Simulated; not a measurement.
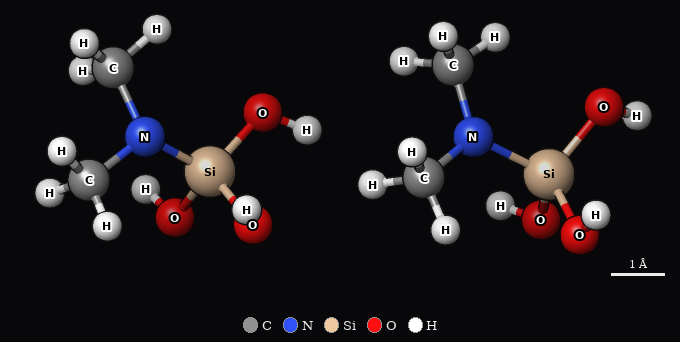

Two geometries of C₂H₉NO₃Si (coarse preliminary run), drawn at one scale. One is the start of a relaxation, the other its converged end. The picture is a ball-and-stick view, seen at a tilt.

These are results of RKS PBE-D4/def2-SVP, not measurements. Settings: force threshold 0.03 eV/Å; at most 200 steps.

Which geometry has the lower energy?

The right one is the relaxed one. The start comes from a force field. The atom that moves furthest after the best rigid fit is an O atom (0.53 Å). Largest moves by element: O 0.53 Å, H 0.45 Å, N 0.30 Å, C 0.11 Å, Si 0.06 Å. Near-neighbour distances that change, for instance: N–Si 1.631 → 1.730 Å, C–H 1.037 → 1.117 Å, C–H 1.065 → 1.118 Å, H–O 0.926 → 0.973 Å. Among the angles between lasting bonds that change: N–Si–O 106.7° → 116.5°, C–N–C 107.0° → 115.2°, O–Si–O 109.9° → 101.9°. Among other motions, groups turn about O–Si by about 50°, O–Si by about 45°, O–Si by about 35°. Over 10 accepted moves (12 points after the start) the energy falls by 21.0 kcal/mol. The largest force component goes from 4.7 to 0.029 eV/Å. The line search rejected the trial steps at points 3, 8 of the run, counted from 0. The run took roughly 80 core-seconds on a shared host.

Hardware: 2 threads of AMD EPYC 7R13. The machine was shared, and the program was a development build.
